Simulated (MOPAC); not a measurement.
Frequency calculation of SiSbH$_{5}$O (part 1 of 2)

SiSbH$_{5}$O, SMILES [OH][SbH][SiH3], computed with PM3, closed shell, COSMO solvent acetonitrile (MOPAC 23.2.5).

The geometry was optimised with PM3.

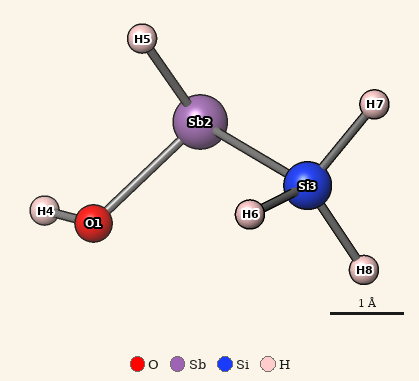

*The structure as given in the input (ball-and-stick view, seen at a tilt; atoms are numbered from 1 in the order of the input). Sticks mark near contacts.*

Bond lengths as drawn: H–O 0.94 Å, H–Sb 1.70 Å, H–Si 1.48 Å, O–Sb 2.03 Å and Sb–Si 2.55 Å.

**Input (mol.mop)**
```
PM3 THERMO(200,400,100) LET FORCE EPS=35.7 AUX(PRECISION=6) T=10M THREADS=1
H5OSbSi

O     -1.828767 +1     0.440878 +1    -0.901252 +1
Sb     0.161592 +1     0.437549 +1    -1.301363 +1
Si     0.902255 +1    -0.763855 +1     0.820156 +1
H     -2.285753 +1     0.878056 +1    -1.599096 +1
H      0.423233 +1     1.998598 +1    -0.672295 +1
H      0.181042 +1    -0.269969 +1     2.019273 +1
H      2.356003 +1    -0.496161 +1     0.943399 +1
H      0.663790 +1    -2.217725 +1     0.643274 +1
```

Hardware: 1 thread of Arm Neoverse N1, 60 GiB of memory available, shared host.

Launch command:
```bash
mopac mol.mop
```

**What the program printed**
```
MOPAC v23.2.5
PM3 CALCULATION RESULTS

 *  PM3        - The PM3 Hamiltonian to be used
 *  EPS=35.7   - USE COSMO IMPLICIT SOLVATION MODEL
 *  LET        - OVERRIDE SOME SAFETY CHECKS
 *  FORCE      - FORCE CALCULATION SPECIFIED
 *  THREADS=1  - MULTI-THREADING NOT USED
 *  AUX        - OUTPUT AUXILIARY INFORMATION
 *  THERMO     - THERMODYNAMIC QUANTITIES TO BE CALCULATED
PM3 THERMO(200,400,100) LET FORCE EPS=35.7 AUX(PRECISION=6) T=10M THREADS=1
 H5OSbSi

   ATOM   CHEMICAL          X               Y               Z
  NUMBER   SYMBOL      (ANGSTROMS)     (ANGSTROMS)     (ANGSTROMS)

     1       O         -1.82876700  *   0.44087800  *  -0.90125200  *
     2      Sb          0.16159200  *   0.43754900  *  -1.30136300  *
     3      Si          0.90225500  *  -0.76385500  *   0.82015600  *
     4       H         -2.28575300  *   0.87805600  *  -1.59909600  *
     5       H          0.42323300  *   1.99859800  *  -0.67229500  *
     6       H          0.18104200  *  -0.26996900  *   2.01927300  *
     7       H          2.35600300  *  -0.49616100  *   0.94339900  *
     8       H          0.66379000  *  -2.21772500  *   0.64327400  *

          CARTESIAN COORDINATES

    NO.       ATOM           X           Y           Z

     1         O         -1.8288      0.4409     -0.9013
     2        Sb          0.1616      0.4375     -1.3014
     3        Si          0.9023     -0.7639      0.8202
     4         H         -2.2858      0.8781     -1.5991
     5         H          0.4232      1.9986     -0.6723
     6         H          0.1810     -0.2700      2.0193
     7         H          2.3560     -0.4962      0.9434
     8         H          0.6638     -2.2177      0.6433

           Empirical Formula: H5 O Sb Si  =     8 atoms

      MOLECULAR POINT GROUP   :   C1

      RHF CALCULATION, NO. OF DOUBLY OCCUPIED LEVELS = 10

          HEAT OF FORMATION =     -16.710937 KCALS/MOLE

          CARTESIAN COORDINATE DERIVATIVES

   NUMBER  ATOM         X            Y            Z

     1       O     -0.021030    -0.126673     0.598728
     2      Sb     -0.061640     0.326478    -0.259154
     3      Si     -0.109061    -0.069865    -0.092439
     4       H      0.158857     0.171560    -0.316566
     5       H      0.015514    -0.240118     0.018577
     6       H     -0.045677     0.130975    -0.018011
     7       H      0.031891    -0.140855     0.064998
     8       H      0.031146    -0.051503     0.003867

 DIPOLE           X         Y         Z       TOTAL
 POINT-CHG.     3.316    -1.138     1.092     3.673
 HYBRID        -0.571     0.815    -1.294     1.633
 SUM            2.745    -0.323    -0.202     2.771

          GRADIENT NORM =   0.91610

          MOLECULAR WEIGHT =  170.87

          ROTATIONAL CONSTANTS IN CM(-1)

          A =    0.25420656   B =    0.08850136   C =    0.06877000

           PRINCIPAL MOMENTS OF INERTIA IN UNITS OF 10**(-40)*GRAM-CM**2

          A =      110.1181   B =      316.2974   C =      407.0489

          ORIENTATION OF MOLECULE IN FORCE CALCULATION

    NO.       ATOM         X         Y         Z

     1          O      -1.8850   -0.4626    0.0099
     2         Sb       0.1452   -0.4626    0.0099
     3         Si       0.4552    2.0666    0.0099
     4          H      -2.1962   -1.3513   -0.0068
     5          H       0.2751   -0.6157   -1.6815
     6          H      -0.4890    2.7423   -0.9141
     7          H       1.8557    2.2969   -0.4211
     8          H       0.2586    2.5631    1.3944

    FIRST DERIVATIVES WILL BE USED IN THE CALCULATION OF SECOND DERIVATIVES

          ESTIMATED TIME TO COMPLETE CALCULATION =        0.56 SECONDS

    FOR POINT-GROUP C1   THERE ARE   1 UNIQUE SYMMETRY FUNCTIONS.

 STEP:   1 TIME =     0.01 SECS, INTEGRAL =      0.01 TIME LEFT:    599.98
 STEP:   2 TIME =     0.01 SECS, INTEGRAL =      0.02 TIME LEFT:    599.96
 STEP:   3 TIME =     0.01 SECS, INTEGRAL =      0.04 TIME LEFT:    599.95
 STEP:   4 TIME =     0.01 SECS, INTEGRAL =      0.05 TIME LEFT:    599.94
 STEP:   5 TIME =     0.01 SECS, INTEGRAL =      0.06 TIME LEFT:    599.93
 STEP:   6 TIME =     0.01 SECS, INTEGRAL =      0.07 TIME LEFT:    599.92
 STEP:   7 TIME =     0.01 SECS, INTEGRAL =      0.08 TIME LEFT:    599.91
 STEP:   8 TIME =     0.01 SECS, INTEGRAL =      0.09 TIME LEFT:    599.89
 STEP:   9 TIME =     0.01 SECS, INTEGRAL =      0.11 TIME LEFT:    599.88
 STEP:  10 TIME =     0.01 SECS, INTEGRAL =      0.12 TIME LEFT:    599.87
 STEP:  11 TIME =     0.01 SECS, INTEGRAL =      0.13 TIME LEFT:    599.86
 STEP:  12 TIME =     0.01 SECS, INTEGRAL =      0.14 TIME LEFT:    599.85
 STEP:  13 TIME =     0.01 SECS, INTEGRAL =      0.15 TIME LEFT:    599.84
 STEP:  14 TIME =     0.01 SECS, INTEGRAL =      0.16 TIME LEFT:    599.83
 STEP:  15 TIME =     0.01 SECS, INTEGRAL =      0.17 TIME LEFT:    599.82
 STEP:  16 TIME =     0.01 SECS, INTEGRAL =      0.18 TIME LEFT:    599.81
 STEP:  17 TIME =     0.01 SECS, INTEGRAL =      0.19 TIME LEFT:    599.80
 STEP:  18 TIME =     0.01 SECS, INTEGRAL =      0.20 TIME LEFT:    599.79
 STEP:  19 TIME =     0.01 SECS, INTEGRAL =      0.21 TIME LEFT:    599.78
 STEP:  20 TIME =     0.01 SECS, INTEGRAL =      0.22 TIME LEFT:    599.77
 STEP:  21 TIME =     0.01 SECS, INTEGRAL =      0.23 TIME LEFT:    599.75
 STEP:  22 TIME =     0.01 SECS, INTEGRAL =      0.24 TIME LEFT:    599.75
 STEP:  23 TIME =     0.01 SECS, INTEGRAL =      0.25 TIME LEFT:    599.74
 STEP:  24 TIME =     0.01 SECS, INTEGRAL =      0.26 TIME LEFT:    599.73

(To convert to Hartree/Bohr^2, multiply by (10^(-21) x N x a0^2)/(4.184 x 627.51) =  0.0642)

           FORCE MATRIX IN MILLIDYNES/ANGSTROM

                  O  1      Sb  2      Si  3       H  4       H  5       H  6
 ------------------------------------------------------------------------------
     O    1   9.911130
    Sb    2   3.356922   6.356978
    Si    3   0.168458   1.474264   5.214925
     H    4   8.620568   0.465187   0.048237   8.799178
     H    5   0.177272   4.237576   0.118569   0.017895   4.256032
     H    6   0.048461   0.134970   1.944349   0.012621   0.015065   2.060024
     H    7   0.047225   0.064312   1.939931   0.007632   0.011888   0.184307
     H    8   0.033098   0.090719   1.947730   0.005801   0.035602   0.183974

                  H  7       H  8
 ------------------------------
     H    7   2.058554
     H    8   0.184662   2.061617

          HEAT OF FORMATION =     -16.710937 KCALS/MOLE

          ZERO POINT ENERGY      26.699 KCAL/MOL

         NOTE: SYSTEM IS NOT A GROUND STATE, THEREFORE ZERO POINT
         ENERGY IS NOT MEANINGFULL. ZERO POINT ENERGY PRINTED
         DOES NOT INCLUDE THE  2 IMAGINARY FREQUENCIES

           NORMAL COORDINATE ANALYSIS (Total motion = 1 Angstrom)

   Root No.       1         2         3         4         5         6         7         8

                 1 A       2 A       3 A       4 A       5 A       6 A       7 A       8 A

                 -91.4      -5.2     124.3     321.5     356.4     419.5     503.2     595.1

           1   -0.0025   -0.0001    0.0175   -0.0033    0.0011   -0.0076    0.0029    0.0421
           2   -0.0122   -0.0055    0.1725   -0.0084    0.0018   -0.0129   -0.0003   -0.0020
           3   -0.0467    0.0388   -0.0002   -0.0014   -0.0031    0.0006   -0.0039    0.0375
           4   -0.0011   -0.0001    0.0170   -0.0066    0.0008   -0.0036   -0.0001   -0.0129
           5    0.0019    0.0007   -0.0223   -0.0469    0.0002    0.0045   -0.0028   -0.0002
           6   -0.0021   -0.0053   -0.0010   -0.0001    0.0001   -0.0002    0.0051   -0.0055
           7    0.0054    0.0012   -0.0690    0.0311   -0.0046    0.0327    0.0004    0.0028
           8    0.0001    0.0003   -0.0088    0.1820   -0.0124   -0.0141   -0.0041   -0.0029
           9    0.0081    0.0017    0.0013    0.0047    0.0126    0.0018   -0.0264   -0.0018
          10    0.0239    0.0009   -0.0846   -0.0209    0.0003    0.0237    0.0015    0.0156
          11   -0.0365   -0.0046    0.2070   -0.0025    0.0021   -0.0242    0.0002    0.0065
          12    0.7465   -0.0285    0.0836    0.0047   -0.0062   -0.0018   -0.0083    0.0645
          13   -0.0304   -0.0381    0.0218   -0.0151   -0.0177   -0.0164   -0.0487    0.7883
          14    0.0123    0.0011   -0.0144    0.0895    0.3179    0.0316    0.4045    0.0861
          15   -0.0056   -0.0082   -0.0014   -0.0127   -0.0304   -0.0036   -0.0359    0.0512
          16    0.0444    0.2033   -0.1128   -0.0045   -0.0032   -0.1673    0.0173    0.0122
          17    0.0057   -0.0124   -0.0995    0.0928   -0.1660   -0.2983    0.1719    0.0184
          18   -0.0274   -0.2136   -0.0214   -0.0315   -0.1024   -0.0048    0.0857    0.0020
          19    0.0234    0.0939   -0.0820    0.0125   -0.0167   -0.0378    0.0202    0.0005
          20   -0.0161   -0.0311    0.1300    0.2559   -0.1334    0.3735    0.0927    0.0307
          21    0.0579    0.2846    0.0338   -0.0276   -0.0942   -0.0089    0.0889    0.0067
          22   -0.0408   -0.2809   -0.1533    0.0124    0.0529   -0.1531   -0.0308   -0.0092
          23    0.0015    0.0428   -0.0220    0.2878    0.2740   -0.0245   -0.2150   -0.0028
          24    0.0009   -0.0535   -0.0053   -0.0324   -0.0840   -0.0206    0.0479   -0.0035

   Root No.       9        10        11        12        13        14        15        16

                 9 A      10 A      11 A      12 A      13 A      14 A      15 A      16 A

                 645.9     699.0     867.9     869.7     981.7    1873.7    1874.5    1897.8

           1    0.1795   -0.0439   -0.0003   -0.0002   -0.0284    0.0000   -0.0000   -0.0000
           2    0.0004   -0.0012   -0.0004    0.0003    0.0460    0.0000   -0.0000   -0.0001
           3   -0.0093    0.0014    0.0001    0.0005    0.0025   -0.0000    0.0000   -0.0000
           4   -0.0226    0.0059    0.0004   -0.0003   -0.0023   -0.0000    0.0000    0.0000
           5    0.0009    0.0009    0.0000    0.0001   -0.0039   -0.0000   -0.0000    0.0001
           6    0.0010   -0.0005   -0.0003   -0.0004   -0.0001    0.0000   -0.0000    0.0000
           7   -0.0031   -0.0060    0.0136   -0.0122   -0.0025   -0.0250    0.0067   -0.0016
           8   -0.0189   -0.0303   -0.0026    0.0025   -0.0009    0.0048   -0.0004   -0.0104
           9    0.0019    0.0010   -0.0121   -0.0139   -0.0003   -0.0074   -0.0227   -0.0012
          10    0.0964   -0.0371   -0.0179    0.0137    0.8006   -0.0000   -0.0001   -0.0000
          11    0.0285   -0.0034    0.0061   -0.0049   -0.2639    0.0000    0.0000   -0.0001
          12   -0.0105    0.0046    0.0009    0.0005   -0.0243   -0.0000    0.0001   -0.0000
          13   -0.1946    0.0307    0.0045    0.0050    0.0079    0.0003    0.0004   -0.0000
          14   -0.0551   -0.0272   -0.0143   -0.0112   -0.0047   -0.0001    0.0003    0.0001
          15   -0.0088    0.0071    0.0014    0.0010    0.0004   -0.0000    0.0001   -0.0002
          16    0.0586    0.1206   -0.2682   -0.1053    0.0036    0.3051    0.1514   -0.2080
          17    0.1253    0.2462    0.0676   -0.1496    0.0356   -0.2168   -0.1007    0.1346
          18    0.0336    0.0556    0.3228   -0.0044    0.0184    0.3092    0.1285   -0.2030
          19   -0.0229   -0.0357    0.0724    0.1134   -0.0017    0.4143   -0.2764    0.3017
          20    0.1568    0.2707   -0.1633    0.0392   -0.0180    0.0668   -0.0417    0.0380
          21    0.0113    0.0268    0.1406    0.3899   -0.0059   -0.1387    0.0722   -0.0949
          22    0.0361    0.0736   -0.2128    0.3587   -0.0143   -0.0225   -0.0607   -0.0491
          23    0.1620    0.2641    0.1790    0.0373    0.0209    0.0171    0.1527    0.1055
          24   -0.0506   -0.0819   -0.0955    0.0365   -0.0088    0.0359    0.4342    0.3301

   Root No.      17        18

                17 A      18 A

                2685.3    3960.6

           1    0.0007   -0.0200
           2    0.0000   -0.0548
           3   -0.0002   -0.0010
           4    0.0006   -0.0001
           5   -0.0007   -0.0001
           6   -0.0080    0.0000
           7    0.0000   -0.0000
           8    0.0002   -0.0000
           9   -0.0000   -0.0000
          10    0.0011    0.3294
          11    0.0003    0.8802
          12    0.0000    0.0163
          13   -0.0789    0.0003
          14    0.0890    0.0001
          15    0.9749   -0.0004
          16   -0.0012    0.0001
          17   -0.0022    0.0004
          18   -0.0007    0.0001
          19    0.0007   -0.0000
          20   -0.0025    0.0002
          21   -0.0004    0.0000
          22   -0.0006    0.0001
          23   -0.0023    0.0004
          24    0.0008   -0.0001

           MASS-WEIGHTED COORDINATE ANALYSIS (NORMAL COORDINATES)

   Root No.       1         2         3         4         5         6         7         8

                 1 A       2 A       3 A       4 A       5 A       6 A       7 A       8 A

                 -91.4      -5.2     124.3     321.5     356.4     419.5     503.2     595.1

           1   -0.0128   -0.0008    0.0762   -0.0112    0.0087   -0.0526    0.0210    0.1989
           2   -0.0623   -0.0406    0.7514   -0.0284    0.0141   -0.0897   -0.0022   -0.0093
           3   -0.2383    0.2859   -0.0008   -0.0047   -0.0242    0.0040   -0.0284    0.1769
           4   -0.0154   -0.0018    0.2044   -0.0616    0.0171   -0.0698   -0.0026   -0.1676
           5    0.0261    0.0141   -0.2681   -0.4367    0.0041    0.0856   -0.0561   -0.0029
           6   -0.0299   -0.1082   -0.0122   -0.0006    0.0030   -0.0032    0.1035   -0.0716
           7    0.0368    0.0117   -0.3979    0.1393   -0.0479    0.3012    0.0038    0.0175
           8    0.0008    0.0028   -0.0505    0.8144   -0.1282   -0.1297   -0.0400   -0.0180
           9    0.0548    0.0162    0.0075    0.0208    0.1295    0.0167   -0.2562   -0.0115
          10    0.0306    0.0017   -0.0925   -0.0177    0.0006    0.0414    0.0027    0.0184
          11   -0.0468   -0.0084    0.2263   -0.0021    0.0041   -0.0423    0.0003    0.0076
          12    0.9560   -0.0528    0.0914    0.0040   -0.0122   -0.0032   -0.0153    0.0765
          13   -0.0389   -0.0706    0.0238   -0.0128   -0.0346   -0.0287   -0.0896    0.9341
          14    0.0158    0.0020   -0.0157    0.0759    0.6212    0.0552    0.7445    0.1020
          15   -0.0072   -0.0153   -0.0016   -0.0108   -0.0593   -0.0063   -0.0660    0.0606
          16    0.0569    0.3764   -0.1233   -0.0039   -0.0063   -0.2922    0.0318    0.0144
          17    0.0073   -0.0230   -0.1087    0.0786   -0.3243   -0.5211    0.3164    0.0218
          18   -0.0351   -0.3954   -0.0234   -0.0267   -0.2000   -0.0084    0.1578    0.0024
          19    0.0300    0.1738   -0.0897    0.0106   -0.0327   -0.0660    0.0371    0.0006
          20   -0.0206   -0.0576    0.1421    0.2170   -0.2607    0.6524    0.1706    0.0364
          21    0.0741    0.5270    0.0369   -0.0234   -0.1841   -0.0156    0.1636    0.0079
          22   -0.0522   -0.5200   -0.1676    0.0105    0.1034   -0.2674   -0.0567   -0.0109
          23    0.0019    0.0792   -0.0240    0.2440    0.5354   -0.0428   -0.3957   -0.0033
          24    0.0011   -0.0990   -0.0057   -0.0274   -0.1642   -0.0360    0.0881   -0.0041

   Root No.       9        10        11        12        13        14        15        16

                 9 A      10 A      11 A      12 A      13 A      14 A      15 A      16 A

                 645.9     699.0     867.9     869.7     981.7    1873.7    1874.5    1897.8
```

Cost: the MOPAC run behind this (8 atoms in its input) took 0.32 s on one thread of Arm Neoverse N1. The machine was shared, so the time is rough.
